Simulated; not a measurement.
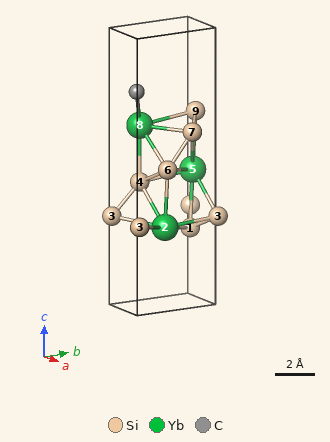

The structure as given in the input (ball-and-stick view of the cell of the calculation, with the vacuum cut short, seen slightly off an axis; atoms are numbered from 1 in the order of the input). An atom can appear more than once, as a periodic image.

# Geometry relaxation, with input and output: Yb3Si6C (part 1 of 3)

The run: geometry relaxation of Yb3Si6C (slab, 10 atoms in the cell). Method and program: DFT PBEsol, scalar-relativistic, plane waves, PAW, no spin polarisation.

The input holds or restrains some coordinates. Forces given for the steps count only the free coordinates. It belongs to a series of runs on one base structure; here: C over the place (0/4, 1/4) of the surface cell, its height relaxed. Figures and captions count atoms from 1; the log counts them from 0 in places.

### Input file
```yaml
crystal:
  lattice:
    - [4.0029383292, 0.0, 0.0]
    - [-2.0014691646, 5.1530976334, 0.0]
    - [0.0, 0.0, 24.9848329924]
  atoms:
    - { symbol: Si, position: [0.4385693389, 0.8771386777, 0.3402063965] }
    - { symbol: Yb, position: [0.7262832066, 0.4525664132, 0.3573162996] }
    - { symbol: Si, position: [0.0139970743, 0.0279941487, 0.3744262027] }
    - { symbol: Si, position: [0.1648525454, 0.3297050908, 0.442865815] }
    - { symbol: Yb, position: [0.4516631135, 0.903439457, 0.4630169641] }
    - { symbol: Si, position: [0.7408204022, 0.4818931205, 0.4779577639] }
    - { symbol: Si, position: [0.8748090717, 0.7496508861, 0.5549777055] }
    - { symbol: Yb, position: [0.1655192425, 0.3306948472, 0.5623970412] }
    - { symbol: Si, position: [0.4669200393, 0.9338161063, 0.5860481315] }
    - { symbol: C, position: [0.4669200393, 1.1838161063, 0.6436830975] }
basis:
  ecutwfc: 420
kpoints:
  mp_grid: { grid: [8, 6, 1] }
hamiltonian:
  xc: pbesol
scf:
  occupations: { method: gaussian, width: 0.1 }
output:
  forces: true
  eigenvalues: true
  write_density: true
  write_potential: true
  elf: true
  volumetric_format: npy
relax:
  adjacent_minimum: "off"
  f_tol: 0.02
  max_steps: 25
  constraints: [{ sites: [0, 1, 2, 3, 4, 5, 6, 7, 8] }, { site: 9, fix: xy }]
efield:
  axis: 3
  dipole_correction: true
  ramp_width: 0.04
```

Run on 4 threads of Arm Neoverse V1, 24 GiB of memory available, shared host.

Command:
```bash
dft run input.yaml --threads 4 --pin off --max-ram 10240MiB --backend cpu --events-out ev --progress --plain --runs-dir out
```

### The program's output
```
Engine: dft, aarch64-unknown-linux-gnu
Pseudopotentials: kind: paw
Pseudopotential: Si, paw, valence charge 4, recommended cutoff 420 eV (normal), Si.paw
Pseudopotential: Yb, paw, valence charge 24, recommended cutoff 420 eV (normal), Yb.paw
Pseudopotential: C, paw, valence charge 4, recommended cutoff 420 eV (normal), C.paw
Functional definition: PBEsol
  exchange = pbesol_x
  correlation = pbesol_c
Crystal: 10 atoms, lattice volume = 515.375 Å³
Basis set: ecut = 420 eV, 10093 PW (Γ), exchange–correlation on 54×80×360 points (8 copies of the dense FFT grid, shifted against one another)
Bands: 60, of which v1, the nominal top of the filled ones, is band 50 counted from 1 (49 counted from 0)
Symmetry: 1 space group operations
Space group: P1 (ITA 1), of the structure as read, at distance tolerance 8.0e-5 Å
k-points: 26 of 48 (time reversal used)
Non-local potential: Si, projectors of the file, l = 0: 2, l = 1: 2, l = 2: 2
Non-local potential: Yb, projectors of the file, l = 0: 3, l = 1: 2, l = 2: 2, l = 3: 3
Non-local potential: C, projectors of the file, l = 0: 2, l = 1: 2, l = 2: 1
PAW form: soft (Blöchl's): semilocal exchange-correlation on the pseudo side does not see the compensation charge
PAW frozen core: Si, regenerated for the run's functional, and the local potential with it (the file was generated under x = pbe(κ = 0.804, μ = 0.2195149727645171), c = pbe(β = 0.06672455060314922))
PAW frozen core: Yb, regenerated for the run's functional, and the local potential with it (the file was generated under x = pbe(κ = 0.804, μ = 0.2195149727645171), c = pbe(β = 0.06672455060314922))
PAW frozen core: C, regenerated for the run's functional, and the local potential with it (the file was generated under x = pbe(κ = 0.804, μ = 0.2195149727645171), c = pbe(β = 0.06672455060314922))
PAW one-centre angular grid: Si, 110 points (default); XC on 64 Gauss nodes
PAW one-centre angular grid: Yb, 590 points (default); XC on 64 Gauss nodes
PAW one-centre angular grid: C, 110 points (default); XC on 64 Gauss nodes
Initial density: superposition of atomic densities (neutral atoms: chi_scale 0, normalization atom), corrected by the library's trained network
Initial wavefunctions: pseudopotential atomic-orbital guess
Functional: x = pbesol(κ = 0.804, μ = 0.12345679012345678), c = pbesol(β = 0.046)
SCF iter   1: F=—  HF=-45003.593325 eV  |F-HF|=—  |Δ(HF+E_count)|=         —  Δρ=1.38e-2  dr2=4.33e0  ethr=1.77e-3  p=-0.295 e·Å  D=-1.03e-1 V/Å  ΔV_dip=2.59 eV  dr2_dipole=1.11e0  V_vac-E_F(+/−)=6.50/3.91 eV  ⟨swp⟩=9.4  Hψ=8270  notcnv=0
efield: sawtooth ramp at fractional position 0.9719 (placed from the atoms, in the widest stretch of the axis that holds none; the zero of the levels goes with the place), width 0.0400; the density the first Hamiltonian is built on has a dipole p = -0.295 e·Å; the dipole correction subtracts the counter field D = -1.03e-1 V/Å, which shifts the + side's vacuum level by +2.59 eV against the − side's; the planar-averaged density in the ramp window peaks in size at 1.3e-6 e/Å³
preconditioner: auto → LDOS  [metal: Δε(μ)=0.048 eV  Ē_g=8.496 eV  σ=0.100 eV  W_gap=0.25  n_scr=78 (ndim 8)  ℏωp=15.9 eV  f_vac=0.592  D(μ)=6.66/eV (n_scr^D=26)  β→1.0]
SCF iter   2: F=—  HF=-45004.118240 eV  |F-HF|=—  |Δ(HF+E_count)|=   5.25e-1  Δρ=7.78e-2  dr2=3.82e1  ethr=1.77e-3  p=-0.276 e·Å  D=-9.70e-2 V/Å  ΔV_dip=2.42 eV  dr2_dipole=1.68e0  V_vac-E_F(+/−)=5.99/3.57 eV  ⟨swp⟩=3.0  Hψ=2505  notcnv=0  defer=69  recentre
SCF iter   3: F=—  HF=-45003.544152 eV  |F-HF|=—  |Δ(HF+E_count)|=   5.74e-1  Δρ=1.22e-2  dr2=2.74e0  ethr=1.77e-3  p=-0.287 e·Å  D=-1.01e-1 V/Å  ΔV_dip=2.52 eV  dr2_dipole=6.57e-1  V_vac-E_F(+/−)=6.45/3.93 eV  ⟨swp⟩=3.0  Hψ=2589  notcnv=0  defer=26
SCF iter   4: F=—  HF=-45003.470643 eV  |F-HF|=—  |Δ(HF+E_count)|=   7.35e-2  Δρ=7.03e-3  dr2=9.20e-1  ethr=1.77e-3  p=-0.283 e·Å  D=-9.92e-2 V/Å  ΔV_dip=2.48 eV  dr2_dipole=1.87e-1  V_vac-E_F(+/−)=6.39/3.92 eV  ⟨swp⟩=1.7  Hψ=1776  notcnv=0  defer=7
SCF iter   5: F=—  HF=-45003.440560 eV  |F-HF|=—  |Δ(HF+E_count)|=   3.01e-2  Δρ=4.11e-3  dr2=9.22e-2  ethr=9.20e-4  p=-0.273 e·Å  D=-9.58e-2 V/Å  ΔV_dip=2.39 eV  dr2_dipole=9.79e-4  V_vac-E_F(+/−)=6.33/3.94 eV  ⟨swp⟩=1.5  Hψ=1515  notcnv=0  defer=49
SCF iter   6: F=—  HF=-45003.438947 eV  |F-HF|=—  |Δ(HF+E_count)|=   1.61e-3  Δρ=3.21e-3  dr2=7.24e-2  ethr=9.22e-5  p=-0.274 e·Å  D=-9.61e-2 V/Å  ΔV_dip=2.40 eV  dr2_dipole=4.61e-3  V_vac-E_F(+/−)=6.33/3.93 eV  ⟨swp⟩=1.1  Hψ=1553  notcnv=0  defer=57
SCF iter   7: F=—  HF=-45003.438247 eV  |F-HF|=—  |Δ(HF+E_count)|=   7.00e-4  Δρ=2.31e-3  dr2=3.90e-2  ethr=7.24e-5  p=-0.274 e·Å  D=-9.61e-2 V/Å  ΔV_dip=2.40 eV  dr2_dipole=1.26e-3  V_vac-E_F(+/−)=6.34/3.94 eV  ⟨swp⟩=1.3  Hψ=1501  notcnv=0  defer=57
SCF iter   8: F=—  HF=-45003.437033 eV  |F-HF|=—  |Δ(HF+E_count)|=   1.21e-3  Δρ=1.46e-3  dr2=1.88e-2  ethr=3.90e-5  p=-0.274 e·Å  D=-9.61e-2 V/Å  ΔV_dip=2.40 eV  dr2_dipole=1.37e-3  V_vac-E_F(+/−)=6.33/3.93 eV  ⟨swp⟩=1.7  Hψ=1559  notcnv=0  defer=57
SCF iter   9: F=—  HF=-45003.436435 eV  |F-HF|=—  |Δ(HF+E_count)|=   5.98e-4  Δρ=5.69e-4  dr2=2.40e-3  ethr=1.88e-5  p=-0.274 e·Å  D=-9.61e-2 V/Å  ΔV_dip=2.40 eV  dr2_dipole=1.76e-4  V_vac-E_F(+/−)=6.33/3.93 eV  ⟨swp⟩=1.9  Hψ=1744  notcnv=0  defer=59
SCF iter  10: F=—  HF=-45003.436217 eV  |F-HF|=—  |Δ(HF+E_count)|=   2.18e-4  Δρ=3.44e-4  dr2=1.32e-3  ethr=2.40e-6  p=-0.274 e·Å  D=-9.63e-2 V/Å  ΔV_dip=2.41 eV  dr2_dipole=2.65e-4  V_vac-E_F(+/−)=6.33/3.92 eV  ⟨swp⟩=2.2  Hψ=2362  notcnv=0  defer=68
SCF iter  11: F=—  HF=-45003.436200 eV  |F-HF|=—  |Δ(HF+E_count)|=   1.70e-5  Δρ=2.21e-4  dr2=3.93e-4  ethr=1.32e-6  p=-0.274 e·Å  D=-9.62e-2 V/Å  ΔV_dip=2.40 eV  dr2_dipole=3.65e-5  V_vac-E_F(+/−)=6.33/3.92 eV  ⟨swp⟩=1.0  Hψ=1522  notcnv=0  defer=68
SCF iter  12: F=—  HF=-45003.436192 eV  |F-HF|=—  |Δ(HF+E_count)|=   8.62e-6  Δρ=5.35e-5  dr2=2.67e-5  ethr=3.93e-7  p=-0.274 e·Å  D=-9.63e-2 V/Å  ΔV_dip=2.40 eV  dr2_dipole=1.07e-6  V_vac-E_F(+/−)=6.33/3.92 eV  ⟨swp⟩=1.3  Hψ=1572  notcnv=0  defer=68
SCF iter  13: F=—  HF=-45003.436198 eV  |F-HF|=—  |Δ(HF+E_count)|=   5.67e-6  Δρ=5.19e-5  dr2=1.99e-5  ethr=1.00e-8  p=-0.274 e·Å  D=-9.63e-2 V/Å  ΔV_dip=2.41 eV  dr2_dipole=2.50e-6  V_vac-E_F(+/−)=6.33/3.92 eV  ⟨swp⟩=25.2  Hψ=20529  notcnv=0
SCF iter  14: F=-45003.436199 eV  HF=-45003.436201 eV  |F-HF|=1.88e-6  |Δ(HF+E_count)|=   3.62e-6  Δρ=2.02e-5  dr2=2.67e-6  ethr=1.00e-8  p=-0.274 e·Å  D=-9.63e-2 V/Å  ΔV_dip=2.41 eV  dr2_dipole=1.93e-8  V_vac-E_F(+/−)=6.33/3.92 eV  ⟨swp⟩=14.6  Hψ=16617  notcnv=0
SCF 1 converged in 14 iterations: F = -45003.436199 eV  dr2 = 2.67e-6
  greatest PAW one-centre occupation: 0.997 electrons in one spin orbital (limit 2), on the Yb atom at site 7 (counted from 0), in its partial waves of l = 0
relax step   1: F+E_penalty+E_count = -45003.43619927 eV  Δ(F+E_penalty+E_count) = +0.000e0 eV  max|allowed force component| = 3.062e0 eV/Å  Δτ_max = 0.0000 Å  (14 SCF iters, dr2 threshold 1.00e-5 eV, accepted)
Initial density: handed on by an earlier stage of this run
Initial wavefunctions: those handed on with the density
SCF iter   1: F=—  HF=-45004.152459 eV  |F-HF|=—  |Δ(HF+E_count)|=         —  Δρ=1.31e-2  dr2=3.91e0  ethr=3.10e-3  p=-0.274 e·Å  D=-9.63e-2 V/Å  ΔV_dip=2.41 eV  dr2_dipole=1.00e0  V_vac-E_F(+/−)=6.45/4.04 eV  ⟨swp⟩=3.8  Hψ=3453  notcnv=0  defer=65
efield: sawtooth ramp at fractional position 0.9719 (handed on by an earlier solve), width 0.0400; the density the first Hamiltonian is built on has a dipole p = -0.274 e·Å; the dipole correction subtracts the counter field D = -9.63e-2 V/Å, which shifts the + side's vacuum level by +2.41 eV against the − side's; the planar-averaged density in the ramp window peaks in size at 7.6e-8 e/Å³
preconditioner: auto → LDOS  [metal: Δε(μ)=0.048 eV  Ē_g=8.434 eV  σ=0.100 eV  W_gap=0.26  n_scr=78 (ndim 8)  ℏωp=15.9 eV  f_vac=0.597  D(μ)=6.19/eV (n_scr^D=24)  β→1.0]
SCF iter   2: F=—  HF=-45003.997172 eV  |F-HF|=—  |Δ(HF+E_count)|=   1.55e-1  Δρ=7.25e-3  dr2=4.80e-1  ethr=3.10e-3  p=-0.286 e·Å  D=-1.00e-1 V/Å  ΔV_dip=2.51 eV  dr2_dipole=7.35e-2  V_vac-E_F(+/−)=6.40/3.89 eV  ⟨swp⟩=2.2  Hψ=2577  notcnv=0  defer=67
SCF iter   3: F=—  HF=-45004.011438 eV  |F-HF|=—  |Δ(HF+E_count)|=   1.43e-2  Δρ=1.35e-2  dr2=1.04e0  ethr=4.80e-4  p=-0.279 e·Å  D=-9.79e-2 V/Å  ΔV_dip=2.45 eV  dr2_dipole=1.44e-2  V_vac-E_F(+/−)=6.38/3.93 eV  ⟨swp⟩=2.8  Hψ=2724  notcnv=0  defer=67  recentre
SCF iter   4: F=—  HF=-45003.960691 eV  |F-HF|=—  |Δ(HF+E_count)|=   5.07e-2  Δρ=3.00e-3  dr2=5.96e-2  ethr=4.80e-4  p=-0.280 e·Å  D=-9.82e-2 V/Å  ΔV_dip=2.45 eV  dr2_dipole=3.94e-3  V_vac-E_F(+/−)=6.40/3.94 eV  ⟨swp⟩=2.0  Hψ=1618  notcnv=0  defer=67
SCF iter   5: F=—  HF=-45003.966467 eV  |F-HF|=—  |Δ(HF+E_count)|=   5.78e-3  Δρ=5.13e-3  dr2=1.78e-1  ethr=5.96e-5  p=-0.279 e·Å  D=-9.79e-2 V/Å  ΔV_dip=2.45 eV  dr2_dipole=8.87e-3  V_vac-E_F(+/−)=6.37/3.92 eV  ⟨swp⟩=2.8  Hψ=2853  notcnv=0  defer=66
SCF iter   6: F=—  HF=-45003.964844 eV  |F-HF|=—  |Δ(HF+E_count)|=   1.62e-3  Δρ=4.13e-3  dr2=1.34e-1  ethr=5.96e-5  p=-0.278 e·Å  D=-9.75e-2 V/Å  ΔV_dip=2.44 eV  dr2_dipole=1.30e-2  V_vac-E_F(+/−)=6.36/3.92 eV  ⟨swp⟩=1.1  Hψ=1516  notcnv=0  defer=66
SCF iter   7: F=—  HF=-45003.960914 eV  |F-HF|=—  |Δ(HF+E_count)|=   3.93e-3  Δρ=1.78e-3  dr2=2.84e-2  ethr=5.96e-5  p=-0.277 e·Å  D=-9.72e-2 V/Å  ΔV_dip=2.43 eV  dr2_dipole=2.92e-3  V_vac-E_F(+/−)=6.35/3.93 eV  ⟨swp⟩=1.0  Hψ=1494  notcnv=0  defer=66
SCF iter   8: F=—  HF=-45003.960119 eV  |F-HF|=—  |Δ(HF+E_count)|=   7.96e-4  Δρ=3.56e-4  dr2=8.62e-4  ethr=2.84e-5  p=-0.275 e·Å  D=-9.64e-2 V/Å  ΔV_dip=2.41 eV  dr2_dipole=1.07e-4  V_vac-E_F(+/−)=6.34/3.93 eV  ⟨swp⟩=1.0  Hψ=1494  notcnv=0  defer=66
SCF iter   9: F=—  HF=-45003.960195 eV  |F-HF|=—  |Δ(HF+E_count)|=   7.67e-5  Δρ=3.06e-4  dr2=6.39e-4  ethr=8.62e-7  p=-0.274 e·Å  D=-9.63e-2 V/Å  ΔV_dip=2.41 eV  dr2_dipole=6.60e-5  V_vac-E_F(+/−)=6.34/3.93 eV  ⟨swp⟩=2.7  Hψ=2323  notcnv=0  defer=66
SCF iter  10: F=—  HF=-45003.960209 eV  |F-HF|=—  |Δ(HF+E_count)|=   1.33e-5  Δρ=2.55e-4  dr2=4.78e-4  ethr=6.39e-7  p=-0.274 e·Å  D=-9.62e-2 V/Å  ΔV_dip=2.40 eV  dr2_dipole=2.67e-5  V_vac-E_F(+/−)=6.33/3.93 eV  ⟨swp⟩=1.0  Hψ=1494  notcnv=0  defer=66
SCF iter  11: F=—  HF=-45003.960206 eV  |F-HF|=—  |Δ(HF+E_count)|=   2.64e-6  Δρ=1.43e-4  dr2=1.67e-4  ethr=4.78e-7  p=-0.274 e·Å  D=-9.63e-2 V/Å  ΔV_dip=2.41 eV  dr2_dipole=1.63e-5  V_vac-E_F(+/−)=6.34/3.93 eV  ⟨swp⟩=1.0  Hψ=1494  notcnv=0  defer=66
SCF iter  12: F=—  HF=-45003.960208 eV  |F-HF|=—  |Δ(HF+E_count)|=   2.12e-6  Δρ=1.09e-4  dr2=8.36e-5  ethr=1.00e-7  p=-0.274 e·Å  D=-9.62e-2 V/Å  ΔV_dip=2.40 eV  dr2_dipole=4.14e-6  V_vac-E_F(+/−)=6.34/3.93 eV  ⟨swp⟩=25.8  Hψ=20940  notcnv=0
SCF iter  13: F=-45003.960204 eV  HF=-45003.960204 eV  |F-HF|=7.50e-7  |Δ(HF+E_count)|=   3.76e-6  Δρ=2.41e-5  dr2=3.69e-6  ethr=8.36e-8  p=-0.274 e·Å  D=-9.62e-2 V/Å  ΔV_dip=2.40 eV  dr2_dipole=9.42e-9  V_vac-E_F(+/−)=6.34/3.93 eV  ⟨swp⟩=15.2  Hψ=18700  notcnv=0
SCF 2 converged in 13 iterations: F = -45003.960204 eV  dr2 = 3.69e-6
relax step   2: F+E_penalty+E_count = -45003.96020358 eV  Δ(F+E_penalty+E_count) = -5.240e-1 eV  max|allowed force component| = 2.202e0 eV/Å  Δτ_max = 0.1950 Å  (13 SCF iters, dr2 threshold 1.00e-4 eV, accepted)
iter 1 solved again at ethr=2.59e-3 eV; its pass at ethr=3.10e-3 eV (dr2=2.59e0 eV) is discarded
```

The PBEsol relaxation behind this (10 atoms in its input) needed 3.7 min (wall time) on 4 threads of Arm Neoverse V1. The machine was shared, and the program was a development build.
